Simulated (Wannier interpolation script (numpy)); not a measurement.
# Spin Hall conductance of a honeycomb GaBi sheet capped with Cl on both sides

Honeycomb GaBi sheet capped with Cl on both sides, a = 4.781 Å in the plane, relaxed without spin–orbit coupling. Bands with spin–orbit coupling from PBE in the unnamed code were turned into Wannier functions on 4 × 4 × 1 k-points and interpolated to 128 × 128 × 1 for the sum, with Fermi occupations at 100 K. The spin points along the normal z, the current along x and the field along y; exchanging x and y turns the sign.

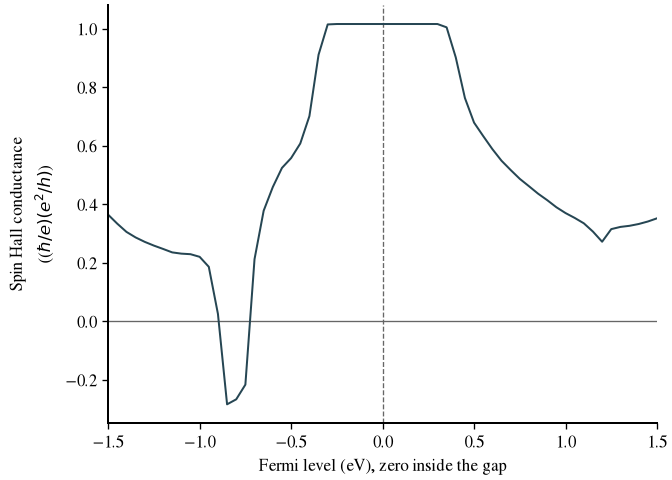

With the Fermi level in the gap the spin Hall conductance is 1.02 (ħ/e)(e²/h). The Z₂ index of the filled bands is 1, so at this level of theory the sheet is a quantum spin Hall insulator. If the spin along the normal were conserved, the plateau would lie at exactly 1 in size; spin–orbit mixing and small errors of the model move it. Functionals of this kind can err on the order of bands near so small a gap, so a hybrid functional may find an ordinary insulator. Shifting the Fermi level leaves the bands as they are, which real doping does only roughly. This is the intrinsic part alone; skew scattering and side jump are left out. Whether such a sheet can be made isn't tested here.

Values given without a source come from calculations.

Cost of the run (Wannier interpolation script, sums over meshes up to 128×128×1, PBE, spin-orbit, GaBiCl2, 4 atoms, k-mesh 4×4×1, cutoff 420 eV): 22 s of wall time on 4 threads of Arm Neoverse V2, shared host. The earlier runs whose files it reads are not counted.
